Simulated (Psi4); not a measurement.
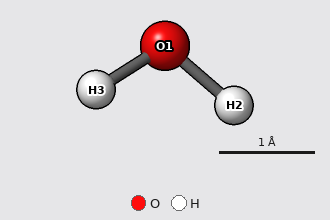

The structure as given in the input (ball-and-stick view, seen at a tilt; atoms are numbered from 1 in the order of the input). Bond lengths as drawn: H–O 0.96 Å.

# H2O: property calculation

The run: property calculation of H2O, SMILES O. Method and program: CASSCF/def2-TZVP, RHF (Psi4 1.11).

The geometry comes from this level: PBE0-D4/def2-TZVP.

## Input file (job.inp)
```
memory 1600 mb

molecule molecule1 {
  O     -0.302700     0.200200    -0.140600
  H      0.466500     0.548400     0.315300
  H     -0.163800    -0.748600    -0.174700
  symmetry c1
}

set {
  basis def2-TZVP
  puream true
  scf_type df
  restricted_docc [4]
  active [3]
  mcscf_type df
  mcscf_maxiter 80
  mcscf_r_convergence 0.0001
  mcscf_e_convergence 1e-06
  nat_orbs true
}

result, w = energy("casscf", return_wfn=True)
oeprop(w, "DIPOLE", "QUADRUPOLE", "MULLIKEN_CHARGES", "LOWDIN_CHARGES")
```

Machine: 1 thread of AMD EPYC (Zen 3), 64 GiB of memory available, shared host.

Run as:
```bash
psi4 -i job.inp -o job.out -n 1
```

## Output
```
Psi4 1.11 release

   => Loading Basis Set <=

    Name: DEF2-TZVP
    Role: ORBITAL
    Keyword: BASIS

         ---------------------------------------------------------
                                   SCF
                              RHF Reference
                        1 Threads,   1525 MiB Core
         ---------------------------------------------------------

  ==> Geometry <==

    Molecular point group: c1
    Full point group: Cs

    Geometry (in Angstrom), charge = 0, multiplicity = 1:

       Center              X                  Y                   Z               Mass
    ------------   -----------------  -----------------  -----------------  -----------------
         O           -0.055925643038     0.033779815022     0.000000000000    15.994914619570
         H            0.837534416035     0.383759547066     0.000000000000     1.007825032230
         H            0.050046123072    -0.919869724792    -0.000000000000     1.007825032230

  Running in c1 symmetry.

  Rotational constants: A =     27.63130  B =     14.42217  C =      9.47611 [cm^-1]
  Rotational constants: A = 828365.51350  B = 432365.83576  C = 284086.65158 [MHz]
  Nuclear repulsion =    9.171300754468179

  Charge       = 0
  Multiplicity = 1
  Electrons    = 10
  Nalpha       = 5
  Nbeta        = 5

  ==> Algorithm <==

  SCF Algorithm Type is DF.
  DIIS enabled.
  MOM disabled.
  Fractional occupation disabled.
  Guess Type is SAD.
  Energy threshold   = 1.00e-08
  Density threshold  = 1.00e-08
  Integral threshold = 1.00e-12

  ==> Primary Basis <==

  Basis Set: DEF2-TZVP
    Blend: DEF2-TZVP
    Number of shells: 19
    Number of basis functions: 43
    Number of Cartesian functions: 48
    Spherical Harmonics?: true
    Max angular momentum: 3

   => Loading Basis Set <=

    Name: (DEF2-TZVP AUX)
    Role: JKFIT
    Keyword: DF_BASIS_SCF

  ==> Integral Setup <==

  DFHelper Memory: AOs need 0.002 GiB; user supplied 1.118 GiB.
  SCF_SUBTYPE=INCORE selected. In-core MEM_DF algorithm will be used.
  Using in-core AOs.

  ==> MemDFJK: Density-Fitted J/K Matrices <==

    J tasked:                   Yes
    K tasked:                   Yes
    wK tasked:                   No
    Memory [MiB]:              1144
    Algorithm:                 Core
    Schwarz Cutoff:           1E-12
    Mask sparsity (%):       0.0000
    Fitting Condition:        1E-10

   => Auxiliary Basis Set <=

  Basis Set: (DEF2-TZVP AUX)
    Blend: DEF2-UNIVERSAL-JKFIT
    Number of shells: 37
    Number of basis functions: 113
    Number of Cartesian functions: 133
    Spherical Harmonics?: true
    Max angular momentum: 4

  Minimum eigenvalue in the overlap matrix is 8.3867894098E-03.
  Reciprocal condition number of the overlap matrix is 1.6350896639E-03.
    Using symmetric orthogonalization.

  ==> Pre-Iterations <==

  SCF Guess: Superposition of Atomic Densities via on-the-fly atomic UHF (no occupation information).

   -------------------------
    Irrep   Nso     Nmo
   -------------------------
     A         43      43
   -------------------------
    Total      43      43
   -------------------------

  ==> Iterations <==

                           Total Energy        Delta E     RMS |[F,P]|

   @DF-RHF iter SAD:   -75.50175658660601   -7.55018e+01   0.00000e+00
   @DF-RHF iter   1:   -75.97875349511786   -4.76997e-01   1.05842e-02 ADIIS/DIIS
   @DF-RHF iter   2:   -76.03154851803538   -5.27950e-02   6.88522e-03 ADIIS/DIIS
   @DF-RHF iter   3:   -76.05846299091527   -2.69145e-02   5.65462e-04 ADIIS/DIIS
   @DF-RHF iter   4:   -76.05889203014368   -4.29039e-04   1.22886e-04 ADIIS/DIIS
   @DF-RHF iter   5:   -76.05891520464037   -2.31745e-05   2.41207e-05 DIIS
   @DF-RHF iter   6:   -76.05891658139055   -1.37675e-06   5.40594e-06 DIIS
   @DF-RHF iter   7:   -76.05891665939964   -7.80091e-08   7.86590e-07 DIIS
   @DF-RHF iter   8:   -76.05891666067821   -1.27856e-09   1.30439e-07 DIIS
   @DF-RHF iter   9:   -76.05891666071501   -3.68061e-11   3.53133e-08 DIIS
   @DF-RHF iter  10:   -76.05891666071743   -2.41585e-12   4.25591e-09 DIIS
  Energy and wave function converged.

  ==> Post-Iterations <==

    Orbital Energies [Eh]
    ---------------------

    Doubly Occupied:

       1A    -20.559878     2A     -1.348176     3A     -0.714561
       4A     -0.579797     5A     -0.507685

    Virtual:

       6A      0.127549     7A      0.197214     8A      0.524173
       9A      0.565315    10A      0.597415    11A      0.640353
      12A      0.768677    13A      0.773746    14A      1.415911
      15A      1.440076    16A      1.553405    17A      1.772298
      18A      1.896325    19A      2.029104    20A      2.274763
      21A      2.349632    22A      2.396997    23A      2.572348
      24A      2.697823    25A      2.978899    26A      2.986292
      27A      3.027134    28A      3.147604    29A      4.013618
      30A      4.335113    31A      5.551903    32A      5.654861
      33A      5.839262    34A      5.865171    35A      5.927534
      36A      6.540416    37A      6.737078    38A      6.830088
      39A      6.894159    40A      6.941707    41A      7.413688
      42A      7.498255    43A     44.830362

    Final Occupation by Irrep:
              A
    DOCC [     5 ]
    NA   [     5 ]
    NB   [     5 ]

  @DF-RHF Final Energy:   -76.05891666071743

   => Energetics <=

    Nuclear Repulsion Energy =              9.1713007544681791
    One-Electron Energy =                -123.0402420783208157
    Two-Electron Energy =                  37.8100246631352164
    Total Energy =                        -76.0589166607174150

Computation Completed

Properties will be evaluated at   0.000000,   0.000000,   0.000000 [a0]

Properties computed using the SCF density matrix

 Multipole Moments:

 ------------------------------------------------------------------------------------
     Multipole            Electronic (a.u.)      Nuclear  (a.u.)        Total (a.u.)
 ------------------------------------------------------------------------------------

 L = 1.  Multiply by 2.5417464519 to convert [e a0] to [Debye]
 Dipole X            :         -0.1074006            0.8318109            0.7244103
 Dipole Y            :          0.0648587           -0.5024246           -0.4375659
 Dipole Z            :         -0.0000000           -0.0000000           -0.0000000
 Magnitude           :                                                    0.8463062

 ------------------------------------------------------------------------------------

	total time  =          1 seconds =       0.02 minutes
  Constructing Basis Sets for MCSCF...

   => Loading Basis Set <=

    Name: (DEF2-TZVP AUX)
    Role: JKFIT
    Keyword: DF_BASIS_SCF

         ---------------------------------------------------------
                Multi-Configurational Self-Consistent Field
                            (a 'D E T C I' module)

         ---------------------------------------------------------

   ==> Parameters <==

    EX LEVEL       =        2      H0 BLOCKSIZE  =     1000
    VAL EX LEVEL   =        0      H0 GUESS SIZE =     1000
    H0COUPLINGSIZE =        0      H0 COUPLING   =       NO
    MAXITER        =       12      NUM PRINT     =       20
    NUM ROOTS      =        1      ICORE         =        1
    PRINT LVL      =        1      FCI           =      YES
    R CONV         = 1.00e-07      MIXED         =      YES
    E CONV         = 1.00e-06      MIXED4        =      YES
    R4S            =       NO      REPL OTF      =       NO
    DIAG METHOD    =      SEM      FOLLOW ROOT   =        0
    PRECONDITIONER = DAVIDSON      UPDATE        = DAVIDSON
    S              =   0.0000      Ms0           =      YES
    GUESS VECTOR   =  H0BLOCK      OPENTYPE      =     NONE
    COLLAPSE SIZE  =        1      HD AVG        = EVANGELISTI
    MAX NUM VECS   =       13      REF SYM       =     AUTO
    IOPEN        =       NO

    EX ALLOW       =  1  1
    STATE AVERAGE  =  0(1.00)

   ==> CI Orbital and Space information <==

   ------------------------------------
               Space    Total     A
   ------------------------------------
                 Nso       43    43
                 Nmo       43    43
               Ndocc        5     5
               Nsocc        0     0
   ------------------------------------
               MCSCF Spaces
   ------------------------------------
         Frozen DOCC        0     0
     Restricted DOCC        4     4
              Active        3     3
     Restricted UOCC       36    36
         Frozen UOCC        0     0
   ------------------------------------

   ==> Setting up CI strings <==

    There are 3 alpha and 3 beta strings
    The CI space requires 9 (9.00E+00) determinants and 1 blocks

   ==> Setting up DF-MCSCF integrals <==

  DFHelper Memory: AOs need 0.002 GiB; user supplied 1.192 GiB.
  SCF_SUBTYPE=INCORE selected. In-core MEM_DF algorithm will be used.
  Using in-core AOs.

  ==> MemDFJK: Density-Fitted J/K Matrices <==

    J tasked:                   Yes
    K tasked:                   Yes
    wK tasked:                   No
    Memory [MiB]:              1220
    Algorithm:                 Core
    Schwarz Cutoff:           1E-12
    Mask sparsity (%):       0.0000
    Fitting Condition:        1E-10

   => Auxiliary Basis Set <=

  Basis Set: (DEF2-TZVP AUX)
    Blend: DEF2-UNIVERSAL-JKFIT
    Number of shells: 37
    Number of basis functions: 113
    Number of Cartesian functions: 133
    Spherical Harmonics?: true
    Max angular momentum: 4

  DFHelper Memory: AOs need 0.002 GiB; user supplied 1.192 GiB.
  SCF_SUBTYPE=INCORE selected. In-core MEM_DF algorithm will be used.
  Using in-core AOs.

   ==> Starting DF-MCSCF iterations <==

           Iter         Total Energy       Delta E   Orb RMS    CI RMS  NCI NORB
   @DF-MCSCF  1:    -76.058974252175   -5.7591e-05  5.34e-05  3.55e-16    1    1  Initial CI
      Warning! Maxstep = 1.23, scaling to 0.50
   @DF-MCSCF  2:    -76.060739669857   -1.7654e-03  7.25e-04  1.44e-15    3    1  TS
   @DF-MCSCF  3:    -76.063051192664   -2.3115e-03  9.69e-04  6.77e-09    2    1  TS
   @DF-MCSCF  4:    -76.064161796268   -1.1106e-03  7.23e-04  1.66e-07    2    1  TS, DIIS
   @DF-MCSCF  5:    -76.064753267076   -5.9147e-04  4.72e-04  3.24e-07    2    1  TS, DIIS
   @DF-MCSCF  6:    -76.065180910336   -4.2764e-04  2.42e-04  5.17e-15    3    1  TS, DIIS
   @DF-MCSCF  7:    -76.065184674331   -3.7640e-06  1.48e-04  1.85e-07    2    1  TS, DIIS
   @DF-MCSCF  8:    -76.065185658325   -9.8399e-07  1.13e-04  7.32e-15    3    1  TS, DIIS
   @DF-MCSCF  9:    -76.065205498842   -1.9841e-05  7.64e-05  8.16e-15    3    1  TS, DIIS
   @DF-MCSCF 10:    -76.065208440935   -2.9421e-06  4.49e-05  8.22e-15    3    1  TS, DIIS
   @DF-MCSCF 11:    -76.065211349356   -2.9084e-06  1.45e-05  1.62e-14    3    1  TS, DIIS
   @DF-MCSCF 12:    -76.065213704062   -2.3547e-06  1.57e-05  1.57e-14    3    1  TS, DIIS
   @DF-MCSCF 13:    -76.065208562374    5.1417e-06  6.73e-06  1.47e-13    3    1  TS, DIIS
   @DF-MCSCF 14:    -76.065208497299    6.5075e-08  2.41e-06  4.90e-13    3    1  TS, DIIS

          @DF-MCSCF has converged!

   @DF-MCSCF Final Energy:  -76.065208497298983

   Computing CI Natural Orbitals

   ==> Starting CI iterations <==

    H0 Block Eigenvalue = -76.06520850

    Simultaneous Expansion Method (Block Davidson Method)
    Using 1 initial trial vectors

     Iter   Root       Total Energy       Delta E      C RMS

   @CI  0:     0    -76.065208497299   -1.7686E+00   1.5324E-14
    Warning: Norm of correction (root 0) is < 1.0E-13
   @CI  1:     0    -76.065208497299   0.0000E+00   1.4440E-14 c

   ==> Energetics <==

    SCF energy =          -76.058916660717415
    Total MCSCF energy =  -76.065208497298983

   ==> MCSCF root 0 information <==

    MCSCF Root 0 energy =   -76.065208497298983

   Active Space Natural occupation numbers:

         A   1.996514         A   0.003236         A   0.000250

   The 9 most important determinants:

    *   1    0.999128  (    0,    0)  5AX
    *   2   -0.040225  (    1,    1)  6AX
    *   3   -0.011182  (    2,    2)  7AX
    *   4    0.000000  (    0,    2)  5AA 7AB
    *   5    0.000000  (    2,    0)  5AB 7AA

Properties will be evaluated at   0.000000,   0.000000,   0.000000 [a0]

Properties computed using the CASSCF density matrix

 Multipole Moments:

 ------------------------------------------------------------------------------------
     Multipole            Electronic (a.u.)      Nuclear  (a.u.)        Total (a.u.)
 ------------------------------------------------------------------------------------

 L = 1.  Multiply by 2.5417464519 to convert [e a0] to [Debye]
 Dipole X            :         -0.1077905            0.8318109            0.7240205
 Dipole Y            :          0.0650978           -0.5024246           -0.4373268
 Dipole Z            :          0.0000000           -0.0000000            0.0000000
 Magnitude           :                                                    0.8458489

 ------------------------------------------------------------------------------------

Properties will be evaluated at   0.000000,   0.000000,   0.000000 [a0]
OEProp: No title given, name of density matrix used for the following properties is 'T'

 Multipole Moments:

 ------------------------------------------------------------------------------------
     Multipole            Electronic (a.u.)      Nuclear  (a.u.)        Total (a.u.)
 ------------------------------------------------------------------------------------

 L = 1.  Multiply by 2.5417464519 to convert [e a0] to [Debye]
 Dipole X            :         -0.1077905            0.8318109            0.7240205
 Dipole Y            :          0.0650978           -0.5024246           -0.4373268
 Dipole Z            :          0.0000000           -0.0000000            0.0000000
 Magnitude           :                                                    0.8458489

 L = 2.  Multiply by 1.3450342976 to convert [e a0^2] to [Debye ang]
 Quadrupole XX       :         -6.6737066            2.6032703           -4.0704363
 Quadrupole XY       :         -0.3427407            0.9294148            0.5866741
 Quadrupole XZ       :          0.0000000            0.0000000            0.0000000
 Quadrupole YY       :         -7.0339060            3.5802079           -3.4536982
 Quadrupole YZ       :         -0.0000000            0.0000000           -0.0000000
 Quadrupole ZZ       :         -5.5194511            0.0000000           -5.5194511
 Traceless XX        :         -0.2646853            0.5421109            0.2774256
 Traceless YY        :         -0.6248848            1.5190485            0.8941637
 Traceless ZZ        :          0.8895701           -2.0611594           -1.1715893

 ------------------------------------------------------------------------------------
  Mulliken Charges: (a.u.)
   Center  Symbol    Alpha    Beta     Spin     Total
       1     O     4.34163  4.34163  0.00000 -0.68326
       2     H     0.32918  0.32918  0.00000  0.34163
       3     H     0.32919  0.32919  0.00000  0.34162

   Total alpha =  5.00000, Total beta =  5.00000, Total charge =  0.00000

  Lowdin Charges: (a.u.)
   Center  Symbol    Alpha    Beta     Spin     Total
       1     O     4.15668  4.15668  0.00000 -0.31337
       2     H     0.42165  0.42165  0.00000  0.15670
       3     H     0.42167  0.42167  0.00000  0.15667

  Total alpha =  5.00000, Total beta =  5.00000, Total charge =  0.00000

    Psi4 run time: 0:00:02.05
```

## Results in brief

| quantity | value |
| --- | --- |
| outcome | converged |
| total energy | −76.065208 hartree |
| SCF energy | −76.058917 hartree |
| CASSCF energy | −76.065208 hartree |
| correlation energy | −0.006292 hartree |
| basis functions | 43 |
| wall time | 3.3 s |
| peak memory | 0.19 GiB |

## Remarks

The record of the run, not the program, notes: active space taken by orbital order; may be a local solution.
